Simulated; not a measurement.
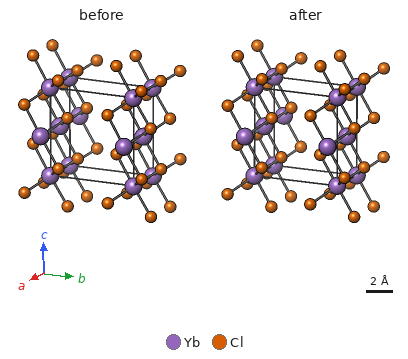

The structure of crystalline YbCl2 (a generated structure, set up in P1) (coarse preliminary run) before (left) and after (right) a relaxation, at one scale.

The picture is a ball-and-stick view of the cell of the calculation, seen slightly off an axis.

All numbers below come from DFT PBE, scalar-relativistic, plane waves, PAW. Settings: plane-wave cutoff 420 eV; k-point mesh 4 × 2 × 2; occupations gaussian; smearing width 0.1 eV; no spin polarisation; cell and atoms relaxed; force threshold 0.025 eV/Å; at most 60 steps.

Question: Summarise the run.

Answer: A Cl atom moves most relative to the cell: 0.12 Å along [−2 −1 2]. By element the largest moves are Cl 0.12 Å, Yb 0.05 Å. The drawn cell changes as follows: a 4.044 → 4.105 Å (+1.5 %), b 6.912 → 6.866 Å (−0.7 %), c 7.070 → 7.100 Å (+0.4 %), α 93.0° → 92.4°, β 89.6° → 90.0°, γ 92.8° → 92.7°; the volume changes by +1.3 %. Some distances before and after: Cl–Yb 2.899 → 2.769 Å, Cl–Yb 2.641 → 2.771 Å, Cl–Yb 2.683 → 2.770 Å, Cl–Yb 2.844 → 2.769 Å. Among the angles between lasting bonds that change: Cl–Yb–Cl 91.2° → 95.5°, Yb–Cl–Yb 92.0° → 95.7°, Yb–Cl–Yb 98.8° → 95.6°. The space group (tolerance 0.01 Å) goes from P1 (No. 1) to P-1 (No. 2). Over 2 accepted moves (3 points after the start) the energy falls by 17.3 meV per atom. Largest force component: 0.47 eV/Å at the start, 0.0049 eV/Å at the end. Pressure: 0.92 GPa at the start and 0.02 GPa at the end. At 1 point the geometry stayed and the basis and grid were re-selected for the new cell (energy shift of 0.1 meV per atom at most each time).

Limits of the set-up: layers or molecules are held without a dispersion correction, so their spacing is unreliable; 4f states are treated without a Hubbard U.

Cost: the PBE cell relaxation behind this (6 atoms in its input) needed 41 s on one thread of Arm Neoverse V2, with a peak memory of 0.41 GiB. Command: `dft run input.yaml --threads 1 --pin off --max-ram 2560MiB --backend cpu --events-out ev --progress --plain --runs-dir out`. The host was shared with other jobs. The program was a development build.
